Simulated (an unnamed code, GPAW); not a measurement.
## Ca/Cu(111): work function by functional and basis

How far do functional and basis move the work function of Ca/Cu(111)?

Calculated with GPAW 26.7.0 and the unnamed code; unnamed-code plane waves; slab in vacuum with a dipole correction, relaxation, in the first sound run; inputs show where later runs differ.

**1. Set-up**

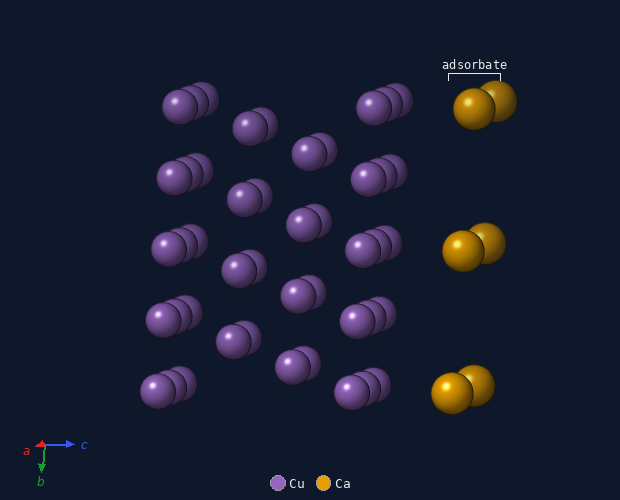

The cell as given, from the side, with the c axis across the page (copper purple, calcium orange). 1×2×1 cells are drawn. Some periodic images of atoms are drawn too.

The cell holds 17 atoms: 16 Cu and 1 Ca. Cell: a = 5.105 Å, b = 5.105 Å, c = 23.487 Å, α = 90.0°, β = 90.0°, γ = 60.0°. Vacuum lies along c.

**2. Relaxing the atoms**

The atoms are relaxed first, since the surface dipole, and with it the work function, follows the positions of the outer layers. The lowest 12 atoms are held at bulk positions and keep their forces.

The input, input.yaml:

```yaml
crystal:
  lattice:
    - [5.1053109602, 0.0, 0.0]
    - [2.5526554801, 4.4213289857, 0.0]
    - [0.0, 0.0, 23.4867034153]
  atoms:
    - { symbol: Cu, position: [0.0, 0.0, 0.2980409756] }
    - { symbol: Cu, position: [0.1666666666, 0.1666666666, 0.386782015] }
    - { symbol: Cu, position: [0.3333333334, 0.3333333334, 0.4755230543] }
    - { symbol: Cu, position: [0.0, 0.0, 0.5642640936] }
    - { symbol: Cu, position: [0.0, 0.5, 0.2980409756] }
    - { symbol: Cu, position: [0.1666666666, 0.6666666667, 0.386782015] }
    - { symbol: Cu, position: [0.3333333334, 0.8333333334, 0.4755230543] }
    - { symbol: Cu, position: [0.0, 0.5, 0.5642640936] }
    - { symbol: Cu, position: [0.5, 0.0, 0.2980409756] }
    - { symbol: Cu, position: [0.6666666666, 0.1666666666, 0.386782015] }
    - { symbol: Cu, position: [0.8333333334, 0.3333333334, 0.4755230543] }
    - { symbol: Cu, position: [0.5, 0.0, 0.5642640936] }
    - { symbol: Cu, position: [0.5, 0.5, 0.2980409756] }
    - { symbol: Cu, position: [0.6666666666, 0.6666666667, 0.386782015] }
    - { symbol: Cu, position: [0.8333333333, 0.8333333334, 0.4755230543] }
    - { symbol: Cu, position: [0.5, 0.5, 0.5642640936] }
    - { symbol: Ca, position: [0.0, 0.0, 0.7019590244] }
kpoints:
  mp_grid: { grid: [7, 7, 1] }
hamiltonian:
  xc: pbe
scf:
  occupations: { method: fermi_dirac, width: 0.1 }
efield:
  axis: 3
  dipole_correction: true
  ramp_width: 0.05
relax:
  f_tol: 0.02
  max_steps: 60
  constraints: [{ sites: [0, 1, 2, 4, 5, 6, 8, 9, 10, 12, 13, 14] }]
output:
  write_potential: true
  write_density: true
  volumetric_format: npy
```

On the command line:

```sh
> dft run input.yaml --threads 4 --pin off --max-ram 8192MiB --backend cpu --events-out ev --progress --plain --runs-dir out
```

Numbers of over 12 decimals in the logs are rounded to 6 here.

Log:

```text
Engine: dft, aarch64-unknown-linux-gnu
Pseudopotentials: kind: paw
Pseudopotential: Cu, paw, valence charge 19, recommended cutoff 420 eV (normal), Cu.paw
Pseudopotential: Ca, paw, valence charge 10, recommended cutoff 420 eV (normal), Ca.paw
Functional definition: PBE
  parameter kappa = 0.804
  parameter beta = 0.066725
  exchange = pbe_x(kappa = kappa, mu = beta*pi^2/3)
  correlation = pbe_c(beta = beta)
Crystal: 17 atoms, lattice volume = 530.148 Å³
Basis set: ecut = 420 eV, 10381 PW (Γ), exchange–correlation on 72×72×320 points (8 copies of the dense FFT grid, shifted against one another)
Bands: 189, of which v1, the nominal top of the filled ones, is band 157 counted from 1 (156 counted from 0)
Symmetry: 6 space group operations
Space group: P3m1 (ITA 156), of the structure as read, at distance tolerance 8.1e-5 Å
k-points: 8 of 49 (time reversal used)
Non-local potential: Cu, projectors of the file, l = 0: 3, l = 1: 2, l = 2: 3, l = 3: 1
Non-local potential: Ca, projectors of the file, l = 0: 3, l = 1: 2, l = 2: 2
PAW form: soft (Blöchl's): semilocal exchange-correlation on the pseudo side does not see the compensation charge
PAW one-centre angular grid: Cu, 590 points (default); XC on 64 Gauss nodes
PAW one-centre angular grid: Ca, 110 points (default); XC on 64 Gauss nodes
Initial density: superposition of atomic densities (neutral atoms: chi_scale 0, normalization atom), corrected by the library's trained network
Initial wavefunctions: pseudopotential atomic-orbital guess
Functional: x = pbe(κ = 0.804, μ = 0.219515), c = pbe(β = 0.066725)
SCF iter   1: F=—  HF=-107816.043978 eV  |F-HF|=—  |Δ(HF+E_count)|=         —  Δρ=4.54e-3  dr2=3.04e0  ethr=1.77e-3  p=0.288 e·Å  D=9.82e-2 V/Å  ΔV_dip=-2.31 eV  dr2_dipole=2.52e0  V_vac-E_F(+/−)=2.55/4.86 eV  ⟨swp⟩=8.8  Hψ=6554  notcnv=0  defer=79
efield: sawtooth ramp at fractional position 0.9750 (placed from the atoms, in the widest stretch of the axis that holds none; the zero of the levels goes with the place), width 0.0500; the density the first Hamiltonian is built on has a dipole p = 0.288 e·Å; the dipole correction subtracts the counter field D = 9.82e-2 V/Å, which shifts the + side's vacuum level by -2.31 eV against the − side's; the planar-averaged density in the ramp window peaks in size at 9.0e-5 e/Å³
preconditioner: auto → LDOS  [metal: Δε(μ)=0.093 eV  Ē_g=7.273 eV  σ=0.100 eV  W_gap=0.23  n_scr=126 (ndim 8)  ℏωp=21.9 eV  f_vac=0.551  D(μ)=7.11/eV (n_scr^D=40)  β→1.0]
SCF iter   2: F=—  HF=-107815.962219 eV  |F-HF|=—  |Δ(HF+E_count)|=   8.18e-2  Δρ=2.33e-3  dr2=9.00e-2  ethr=9.67e-4  p=0.229 e·Å  D=7.80e-2 V/Å  ΔV_dip=-1.83 eV  dr2_dipole=6.09e-4  V_vac-E_F(+/−)=2.96/4.80 eV  ⟨swp⟩=2.6  Hψ=1862  notcnv=0  defer=107
SCF iter   3: F=—  HF=-107815.974543 eV  |F-HF|=—  |Δ(HF+E_count)|=   1.23e-2  Δρ=4.10e-3  dr2=8.80e-2  ethr=2.87e-5  p=0.213 e·Å  D=7.27e-2 V/Å  ΔV_dip=-1.71 eV  dr2_dipole=1.65e-2  V_vac-E_F(+/−)=3.06/4.76 eV  ⟨swp⟩=2.0  Hψ=2296  notcnv=0  defer=107
SCF iter   4: F=—  HF=-107815.968925 eV  |F-HF|=—  |Δ(HF+E_count)|=   5.62e-3  Δρ=3.65e-3  dr2=4.84e-2  ethr=2.80e-5  p=0.214 e·Å  D=7.29e-2 V/Å  ΔV_dip=-1.71 eV  dr2_dipole=4.35e-3  V_vac-E_F(+/−)=3.08/4.79 eV  ⟨swp⟩=2.1  Hψ=2751  notcnv=0  defer=107
SCF iter   5: F=—  HF=-107815.960943 eV  |F-HF|=—  |Δ(HF+E_count)|=   7.98e-3  Δρ=3.91e-4  dr2=8.68e-4  ethr=1.54e-5  p=0.212 e·Å  D=7.24e-2 V/Å  ΔV_dip=-1.70 eV  dr2_dipole=1.82e-5  V_vac-E_F(+/−)=3.09/4.79 eV  ⟨swp⟩=2.1  Hψ=2160  notcnv=0  defer=107
SCF iter   6: F=—  HF=-107815.960764 eV  |F-HF|=—  |Δ(HF+E_count)|=   1.78e-4  Δρ=2.67e-4  dr2=3.22e-4  ethr=2.76e-7  p=0.210 e·Å  D=7.18e-2 V/Å  ΔV_dip=-1.69 eV  dr2_dipole=1.40e-7  V_vac-E_F(+/−)=3.10/4.79 eV  ⟨swp⟩=3.5  Hψ=3239  notcnv=0  defer=98
SCF iter   7: F=—  HF=-107815.960760 eV  |F-HF|=—  |Δ(HF+E_count)|=   4.11e-6  Δρ=7.34e-5  dr2=1.03e-4  ethr=1.03e-7  p=0.210 e·Å  D=7.15e-2 V/Å  ΔV_dip=-1.68 eV  dr2_dipole=1.24e-5  V_vac-E_F(+/−)=3.11/4.79 eV  ⟨swp⟩=2.0  Hψ=2102  notcnv=0  defer=98
SCF iter   8: F=—  HF=-107815.960772 eV  |F-HF|=—  |Δ(HF+E_count)|=   1.17e-5  Δρ=6.82e-5  dr2=2.62e-5  ethr=3.28e-8  p=0.209 e·Å  D=7.12e-2 V/Å  ΔV_dip=-1.67 eV  dr2_dipole=1.17e-6  V_vac-E_F(+/−)=3.12/4.79 eV  ⟨swp⟩=2.5  Hψ=2051  notcnv=0  defer=98
SCF iter   9: F=-107815.960773 eV  HF=-107815.960771 eV  |F-HF|=1.90e-6  |Δ(HF+E_count)|=   1.35e-6  Δρ=3.27e-5  dr2=5.66e-6  ethr=3.18e-9  p=0.208 e·Å  D=7.11e-2 V/Å  ΔV_dip=-1.67 eV  dr2_dipole=2.73e-7  V_vac-E_F(+/−)=3.12/4.80 eV  ⟨swp⟩=12.2  Hψ=14527  notcnv=0
WARN: efield: at this solve's end the planar-averaged density reaches 4.96e-5 e/Å³ inside the ramp window [0.9324, 0.0676] (bound 1e-5 e/Å³), and -2.94e-5 e/Å³ on another of its planes; by the running means of the window's planes the mean density over a ramp is at most 2.27e-5 e/Å³, which is held to the bound (the quickstart, § The vacuum guard, A window that rings); the window's nearer edge stands 5.41 Å from this s [...]
SCF 1 converged in 9 iterations: F = -107815.960773 eV  dr2 = 5.66e-6
  greatest PAW one-centre occupation: 1.000 electrons in one spin orbital (limit 2), on the Cu atom at site 12 (counted from 0), in its partial waves of l = 0
relax step   1: F+E_penalty+E_count = -107815.96077258 eV  Δ(F+E_penalty+E_count) = +0.000e0 eV  max|allowed force component| = 1.019e0 eV/Å  Δτ_max = 0.0000 Å  (9 SCF iters, dr2 threshold 1.00e-5 eV, accepted)
Initial density: handed on by an earlier stage of this run
Initial wavefunctions: those handed on with the density
iter 1 solved again at ethr=2.22e-5 eV; its pass at ethr=3.10e-3 eV (dr2=6.96e-2 eV) is discarded
SCF iter   1: F=—  HF=-107816.150081 eV  |F-HF|=—  |Δ(HF+E_count)|=         —  Δρ=2.10e-3  dr2=2.89e-2  ethr=2.22e-5  p=0.208 e·Å  D=7.11e-2 V/Å  ΔV_dip=-1.67 eV  dr2_dipole=2.05e-3  V_vac-E_F(+/−)=3.11/4.78 eV  ⟨swp⟩=2.1  Hψ=5805  notcnv=0  defer=92
efield: sawtooth ramp at fractional position 0.9750 (handed on by an earlier solve), width 0.0500; the density the first Hamiltonian is built on has a dipole p = 0.208 e·Å; the dipole correction subtracts the counter field D = 7.11e-2 V/Å, which shifts the + side's vacuum level by -1.67 eV against the − side's; the planar-averaged density in the ramp window peaks in size at 4.9e-5 e/Å³
preconditioner: auto → LDOS  [metal: Δε(μ)=0.213 eV  Ē_g=7.466 eV  σ=0.100 eV  W_gap=0.48  n_scr=126 (ndim 8)  ℏωp=21.9 eV  f_vac=0.552  D(μ)=5.42/eV (n_scr^D=10)  β→1.0]
[...]
SCF iter   1: F=—  HF=-107816.652070 eV  |F-HF|=—  |Δ(HF+E_count)|=         —  Δρ=4.67e-4  dr2=5.99e-4  ethr=2.02e-6  p=0.269 e·Å  D=9.19e-2 V/Å  ΔV_dip=-2.16 eV  dr2_dipole=1.55e-5  V_vac-E_F(+/−)=2.62/4.78 eV  ⟨swp⟩=3.0  Hψ=2720  notcnv=0  defer=111
efield: sawtooth ramp at fractional position 0.9750 (handed on by an earlier solve), width 0.0500; the density the first Hamiltonian is built on has a dipole p = 0.269 e·Å; the dipole correction subtracts the counter field D = 9.19e-2 V/Å, which shifts the + side's vacuum level by -2.16 eV against the − side's; the planar-averaged density in the ramp window peaks in size at 2.5e-5 e/Å³
preconditioner: auto → LDOS  [metal: Δε(μ)=0.128 eV  Ē_g=7.597 eV  σ=0.100 eV  W_gap=0.31  n_scr=126 (ndim 8)  ℏωp=21.9 eV  f_vac=0.557  D(μ)=5.99/eV (n_scr^D=16)  β→1.0]
SCF iter   2: F=—  HF=-107816.651867 eV  |F-HF|=—  |Δ(HF+E_count)|=   2.03e-4  Δρ=2.41e-4  dr2=2.42e-4  ethr=1.91e-7  p=0.269 e·Å  D=9.18e-2 V/Å  ΔV_dip=-2.16 eV  dr2_dipole=3.63e-6  V_vac-E_F(+/−)=2.63/4.78 eV  ⟨swp⟩=2.0  Hψ=2905  notcnv=0  defer=111
SCF iter   3: F=—  HF=-107816.651882 eV  |F-HF|=—  |Δ(HF+E_count)|=   1.52e-5  Δρ=3.20e-4  dr2=3.48e-4  ethr=7.71e-8  p=0.269 e·Å  D=9.18e-2 V/Å  ΔV_dip=-2.16 eV  dr2_dipole=1.00e-7  V_vac-E_F(+/−)=2.63/4.78 eV  ⟨swp⟩=2.0  Hψ=2601  notcnv=0  defer=111
SCF iter   4: F=—  HF=-107816.651818 eV  |F-HF|=—  |Δ(HF+E_count)|=   6.43e-5  Δρ=9.70e-5  dr2=3.86e-5  ethr=7.71e-8  p=0.269 e·Å  D=9.18e-2 V/Å  ΔV_dip=-2.16 eV  dr2_dipole=6.34e-7  V_vac-E_F(+/−)=2.63/4.78 eV  ⟨swp⟩=2.0  Hψ=2017  notcnv=0  defer=111
SCF iter   5: F=—  HF=-107816.651648 eV  |F-HF|=—  |Δ(HF+E_count)|=   1.70e-4  Δρ=4.89e-5  dr2=8.76e-6  ethr=1.23e-8  p=0.269 e·Å  D=9.18e-2 V/Å  ΔV_dip=-2.16 eV  dr2_dipole=4.03e-7  V_vac-E_F(+/−)=2.63/4.78 eV  ⟨swp⟩=2.0  Hψ=2091  notcnv=0  defer=111
SCF iter   6: F=—  HF=-107816.651647 eV  |F-HF|=—  |Δ(HF+E_count)|=   1.39e-6  Δρ=1.14e-5  dr2=9.42e-7  ethr=2.79e-9  p=0.269 e·Å  D=9.18e-2 V/Å  ΔV_dip=-2.16 eV  dr2_dipole=2.44e-7  V_vac-E_F(+/−)=2.63/4.78 eV  ⟨swp⟩=2.0  Hψ=2135  notcnv=0  defer=111
SCF iter   7: F=—  HF=-107816.651647 eV  |F-HF|=—  |Δ(HF+E_count)|=   9.68e-8  Δρ=5.49e-6  dr2=1.30e-7  ethr=3.00e-10  p=0.269 e·Å  D=9.18e-2 V/Å  ΔV_dip=-2.16 eV  dr2_dipole=1.57e-8  V_vac-E_F(+/−)=2.63/4.78 eV  ⟨swp⟩=2.5  Hψ=2378  notcnv=0  defer=111
SCF iter   8: F=-107816.651647 eV  HF=-107816.651647 eV  |F-HF|=1.99e-8  |Δ(HF+E_count)|=   3.01e-9  Δρ=2.73e-6  dr2=2.74e-8  ethr=3.18e-11  p=0.269 e·Å  D=9.18e-2 V/Å  ΔV_dip=-2.16 eV  dr2_dipole=4.26e-10  V_vac-E_F(+/−)=2.63/4.78 eV  ⟨swp⟩=10.0  Hψ=10914  notcnv=0
SCF 7 converged in 8 iterations: F = -107816.651647 eV  dr2 = 2.74e-8
relax step   7: F+E_penalty+E_count = -107816.65164694 eV  Δ(F+E_penalty+E_count) = -3.560e-4 eV  max|allowed force component| = 9.936e-3 eV/Å  Δτ_max = 0.0072 Å  (8 SCF iters, accepted)
NSCF: frozen V_eff on 8 k-points
the band table was solved once a step of the walk had ended and its energy, with any forces and stress, was formed, with the checks that follow a solve (6540 applications of the Hamiltonian). They found nothing against the state; the energy, forces and stress were not computed again (output.eigenvalues in the input reference)
WARN: The output density's exchange-correlation potential varies sharply where the density is thin. Do not read a vacuum level from v_tot or v_xc, or from such a field of the output density. On a cell that repeats whose density bears no net charge and no dipole along the vacuum's axis use v_es (v_loc + v_h of the components); under efield.dipole_correction with no amplitude use v_es + v_field, which holds any externa [...]
SCF converged after 8 iterations
Free energy (F): -107816.651647 eV
Harris-Foulkes:  -107816.651647 eV  (|F-HF|=1.99e-8)
Internal energy: -107816.442168 eV  (E = F + TS)
E sigma→0 (E₀):  -107816.546907 eV
Entropy (-TS):   -0.209479 eV (-12.322 meV/atom)
Fermi energy:    4.428143 eV
Dipole field:    D = 0.091848 V/Å  (p = 0.269094 e·Å, saw-weighted, corrected)
Work function:   Φ+ = 2.6257 eV   Φ− = 4.7830 eV
Levels:          The Fermi level and band energies are counted from a zero that moves with the ramp; work functions are not
--- Per-component energies (eV) ---
  E_band       = -9669.130721
  E_kinetic    = 5069.082036
  E_local      = -681428.355101  (includes V_loc(G=0)·N_el)
  E_nonlocal   = 6311.704923
  E_hartree    = 334829.996797
  E_xc         = -1561.084119
  E_vxc        = -2007.842662  (∫ρ·V_xc dr)
  E_paw        = -27475.449521  (= ΣΔE_a)
  E_vpaw       = -7314.897685  (= ΣTr[D̂ρ^β])
  E_aug_tail   = 0.004340  (compensation charges beyond the density's cutoff)
  E_efield     = 0.012358  (sawtooth field / dipole correction)
  E_vefield    = 41.255372  (∫n·V_field dr)
  E_ewald      = 256437.646119
  E_smearing   = -0.209479  (= −TS)
  E_closure    = -0.000000  (closes the sum)
  Σ components = -107816.651647   (vs F -107816.651647, Δ=0.00e0)
--- Forces (eV/Å), atoms counted from 1 ---
  atom   1  Cu    -0.00000000    -0.00000000     0.00497325
  atom   2  Cu     0.00426449     0.00246210     0.01490888
  atom   3  Cu     0.00000000     0.00000000     0.32029533
  atom   4  Cu     0.00000000     0.00000000     0.00993594
  atom   5  Cu     0.00286822    -0.00165597    -0.00500199
  atom   6  Cu    -0.00000000    -0.00492420     0.01490888
  atom   7  Cu     0.27782559    -0.16040268    -0.12397206
  atom   8  Cu     0.00089158    -0.00051476    -0.00158009
  atom   9  Cu    -0.00000000     0.00331193    -0.00500199
  atom  10  Cu    -0.00426449     0.00246210     0.01490888
  atom  11  Cu     0.00000000     0.32080536    -0.12397206
  atom  12  Cu     0.00000000     0.00102951    -0.00158009
  atom  13  Cu    -0.00286822    -0.00165597    -0.00500199
  atom  14  Cu    -0.00000000    -0.00000000     0.02103188
  atom  15  Cu    -0.27782559    -0.16040268    -0.12397206
  atom  16  Cu    -0.00089158    -0.00051476    -0.00158009
  atom  17  Ca    -0.00000000    -0.00000000    -0.00931543
  max |Σ_I F_I| component: 1.48e-5 eV/Å
--- Band table (eV; the first three rows and the last of 8) ---
  k-point 0: bands = [... 153 lower, 3.9917, 3.9917, 4.0830, 4.4784, 4.9096, 4.9096, 5.1220, 5.5260, ... 28 higher]
  k-point 1: bands = [... 153 lower, 3.8695, 3.9544, 4.0940, 4.1480, 4.6884, 4.7385, 4.8444, 4.9445, ... 28 higher]
  k-point 2: bands = [... 153 lower, 3.4188, 3.9697, 4.1875, 4.2023, 4.5040, 4.6709, 4.6822, 5.3462, ... 28 higher]
  k-point 7: bands = [... 153 lower, 2.8899, 3.1552, 3.6756, 3.7090, 4.5216, 5.2746, 5.4085, 5.4697, ... 28 higher]
--- Relaxed structure (7 steps of the walk, 7 accepted, 0 SCFs on fresh bases) ---
  F+E_penalty+E_count = -107816.65164694 eV   max|allowed force component| = 9.936e-3 eV/Å
  atoms:
    - { symbol: Cu, position: [-1.3061447347913529e-17, -3.201335134202249e-17, 0.2980409756] }
    - { symbol: Cu, position: [0.166667, 0.166667, 0.386782015] }
    - { symbol: Cu, position: [0.333333, 0.333333, 0.4755230543] }
    - { symbol: Cu, position: [-1.675376673038758e-17, -3.201335134202249e-17, 0.557035] }
    - { symbol: Cu, position: [-2.7755575615628914e-17, 0.500000, 0.2980409756] }
    - { symbol: Cu, position: [0.166667, 0.666667, 0.386782015] }
    - { symbol: Cu, position: [0.333333, 0.833333, 0.4755230543] }
    - { symbol: Cu, position: [-0.000168806, 0.500084, 0.569594] }
    - { symbol: Cu, position: [0.500000, -1.6774996104001728e-17, 0.2980409756] }
    - { symbol: Cu, position: [0.666667, 0.166667, 0.386782015] }
    - { symbol: Cu, position: [0.833333, 0.333333, 0.4755230543] }
    - { symbol: Cu, position: [0.500084, -0.000168806, 0.569594] }
    - { symbol: Cu, position: [0.500000, 0.500000, 0.2980409756] }
    - { symbol: Cu, position: [0.666667, 0.666667, 0.386782015] }
    - { symbol: Cu, position: [0.833333, 0.833333, 0.4755230543] }
    - { symbol: Cu, position: [0.500084, 0.500084, 0.569594] }
    - { symbol: Ca, position: [-3.193009017029016e-17, -3.201335134202249e-17, 0.665016] }
```

It took 6.1 min on 4 threads of Arm Neoverse N1, shared host; peak memory 2.3 GiB; 23 min of CPU time.

Relaxation path:

```
step  energy less that of the first step (eV)  largest force component (eV/Å)
   1                                   0.0000                          1.0192
   2                                  -0.1839                          1.0269
   3                                  -0.3966                          0.9120
   4                                  -0.5631                          0.6057
   5                                  -0.6721                          0.2719
   6                                  -0.6905                          0.0558
   7                                  -0.6909                          0.0099
```

Forces are held to the 6 operations that the run works with; a distortion that breaks them can't arise in this run.

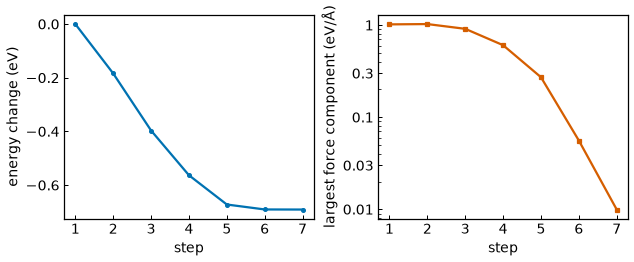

Energy and largest force along the relaxation.

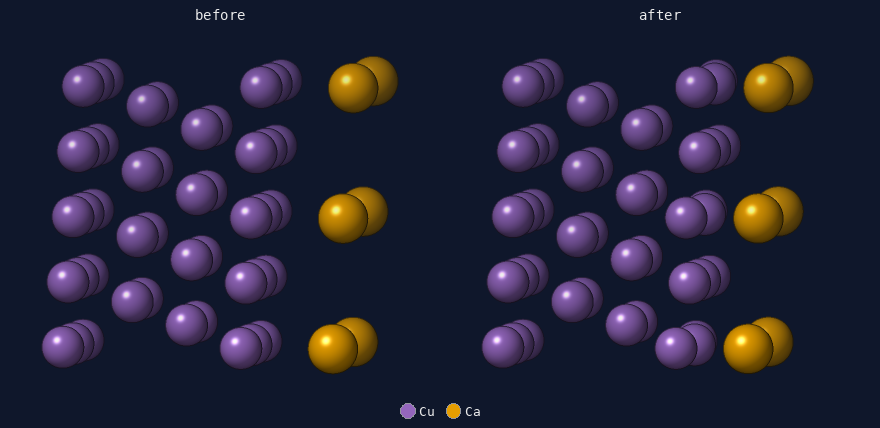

Before and after, at one scale.

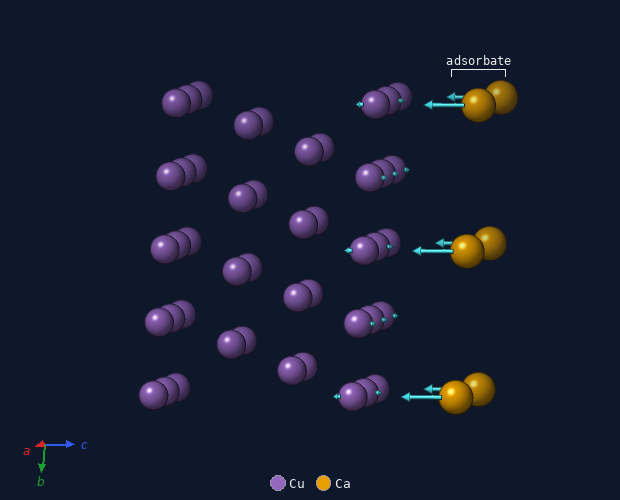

Displacements in the relaxation, exaggerated; the longest in the cell stands for 0.87 Å. 1×2×1 cells are drawn. Some periodic images of atoms are drawn too.

The atoms that moved most (Å):

```
atom      dx      dy      dz  length
Ca17   0.000   0.000  -0.868   0.868
 Cu4   0.000   0.000  -0.170   0.170
Cu12   0.000  -0.001   0.125   0.125
 Cu8  -0.001   0.000   0.125   0.125
Cu16   0.001   0.000   0.125   0.125
```

Numbers from this step:

```
free energy             : -107816.6516 eV
smearing term TS        : 0.2095 eV
symmetry operations     : 6
upper work function     : 2.626 eV
lower work function     : 4.783 eV
dipole along the normal : 0.2691 e·Å
dipole field            : 0.09185 V/Å
vacuum level above      : 7.054 eV
vacuum level below      : 9.211 eV
```

The electrostatic potential energy of an electron (with the applied field's), less the Fermi level, planar mean oscillates, so the rows of the table below give means over windows of 2.2 Å about each position, cut where the curve ends. Its maxima inside the range that stand out by 2 % of the span (Å: eV): 0.7: 4.78, 8.1: -0.0848, 10.1: -0.0321, 12.2: -0.0301, 14.5: 1.17. Its minima: 7.0: -17.3, 9.1: -17.5, 11.2: -17.5, 13.4: -16.8, 15.7: -4.65.

The electrostatic potential energy of an electron (with the applied field's), less the Fermi level, planar mean by z; means over each step:

```
z (Å)  electrostatic potential energy of an electron (with the applied field's), less the Fermi level, planar mean (eV)
 1.10                                                                                                              4.64
 3.30                                                                                                              4.77
 5.50                                                                                                              1.71
 7.70                                                                                                             -9.05
 9.90                                                                                                             -9.21
12.10                                                                                                             -8.82
14.30                                                                                                             -5.13
16.50                                                                                                             -1.02
18.70                                                                                                              2.45
20.90                                                                                                              2.62
23.10                                                                                                              2.76
```

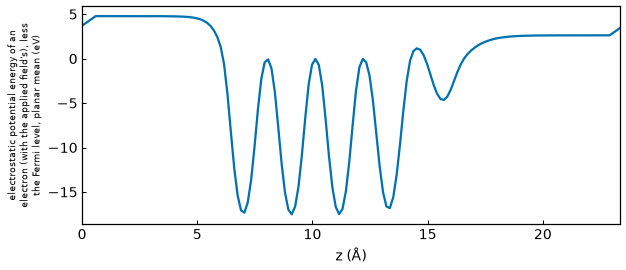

Electrostatic potential energy of an electron (with the applied field's), less the Fermi level, planar mean against z.

The valence density, planar mean oscillates, so the rows of the table below give means over windows of 2.06 Å about each position, cut where the curve ends. Its maxima inside the range that stand out by 2 % of the span (Å: e/Å³): 7.0: 4.64, 9.1: 4.71, 11.2: 4.72, 13.4: 4.19, 15.6: 0.373. Its minima: 8.1: 0.243, 10.1: 0.245, 12.2: 0.236, 14.7: 0.102.

Valence density, planar mean against z; means over each step:

```
z (Å)  valence density, planar mean (e/Å³)
 3.09                               1.9e-4
 5.15                               0.0382
 7.21                                 1.62
 9.27                                 1.63
11.33                                 1.63
13.39                                 1.61
15.45                                0.211
17.51                               0.0117
19.57                               6.1e-4
21.63                               2.1e-5
```

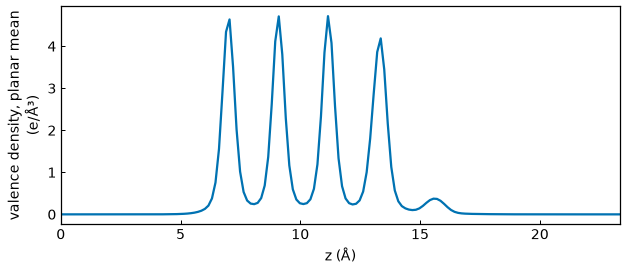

Valence density, planar mean against z.

The relaxation lowered the energy of the cell by 0.691 eV.

(Continued in part 2 of 3.)

[Logs are printed without paths, hosts, clocks, repeated set-up lines and the standing remarks that a program may print on its own settings, such as how far it seeks lower states.]

[Hosts, paths, dates, database ids (printed as entryN), source tags and the programs' standing remarks are cut or masked in the printed files.]
